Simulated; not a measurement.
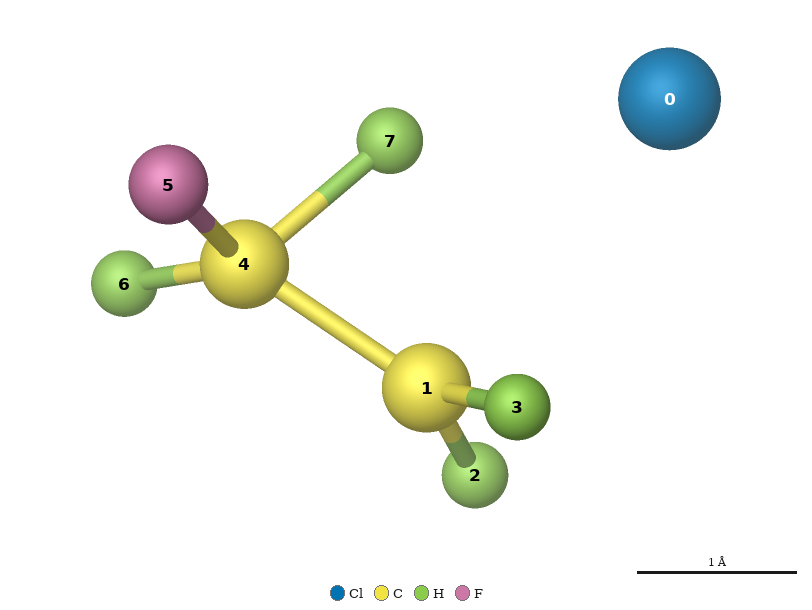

Starting geometry of the run. Atoms are numbered from 0, in the order of the input.

The calculation was set up as follows.

```yaml
crystal:
  periodic: [false, false, false]
  atoms:
    - {symbol: Cl, position_ang: [-1.475582, -1.582991, 0.628107]}
    - {symbol: C, position_ang: [-0.217793, 0.089231, -0.716809]}
    - {symbol: H, position_ang: [0.027174, -0.711403, -1.399292]}
    - {symbol: H, position_ang: [-1.127866, 0.649884, -0.883534]}
    - {symbol: C, position_ang: [0.666293, 0.424511, 0.296261]}
    - {symbol: F, position_ang: [0.445983, 1.554794, 0.996109]}
    - {symbol: H, position_ang: [1.706764, 0.115449, 0.281766]}
    - {symbol: H, position_ang: [-0.024973, -0.539576, 0.797391]}
basis:
  gaussian: {orbitals: 6-31G}
hamiltonian: {xc: {name: BHLYP}, dispersion: d4}
md: {n_steps: 40, timestep: 0.25, temperature: 1000, ensemble: nve, seed: 714, initial_velocities: maxwell_boltzmann}
```

Command:

```sh
dft run in.yaml --threads 2 --pin off --events-out ev --progress --plain --max-ram 4352MiB
```

What the program printed (its end):

```
mean field -17372.23664104 eV, -638.4179212333 hartree, gradient 4.5e-5 eV, S^2 0.000000; 1 other end points of the search recorded, 0 dependent functions left out
the calculation of the forces begins
reference -17372.23676596 eV, -638.4179258241 hartree; 21, 21 occupied and 27, 27 virtual orbitals, 652 factors
md step    40: t =    10.00 fs  T =  2590.2 K  F+E_penalty+E_count = -17372.37317362 eV  E_kin = 2.008843 eV  conserved = -17370.36433049 eV  (25 SCF iters, 3 dispersion substeps)
Total energy: -17372.37329854 eV, -638.4229433037 hartree
Atom 0 at    -1.496409    -1.564333     0.625560 Å, force     0.965021     1.511137    -1.509367 eV/Å
Atom 1 at    -0.259113    -0.030361    -0.746850 Å, force    -1.281761    -0.605401     1.635336 eV/Å
Atom 2 at     0.067760    -0.816507    -1.398208 Å, force     0.008874     0.062823    -0.235701 eV/Å
Atom 3 at    -1.094698     0.589395    -1.055930 Å, force     0.325783    -0.237218     0.059112 eV/Å
Atom 4 at     0.736803     0.459446     0.221478 Å, force     1.308635    -1.493645     2.279740 eV/Å
Atom 5 at     0.414202     1.553903     1.082653 Å, force    -0.109124     0.456701    -1.483265 eV/Å
Atom 6 at     1.828478     0.414440    -0.020395 Å, force    -1.151090     1.133446    -0.859400 eV/Å
Atom 7 at     0.763213    -0.303621     0.978331 Å, force    -0.066338    -0.827842     0.113543 eV/Å
Dipole moment:     0.682221     0.228077    -0.749058 e Å
```

The calculation finished and met its thresholds.

The calculation behind this (8 atoms in its input) took 33 s on 2 threads of Arm Neoverse V2. The host was shared, and the program was a development build.
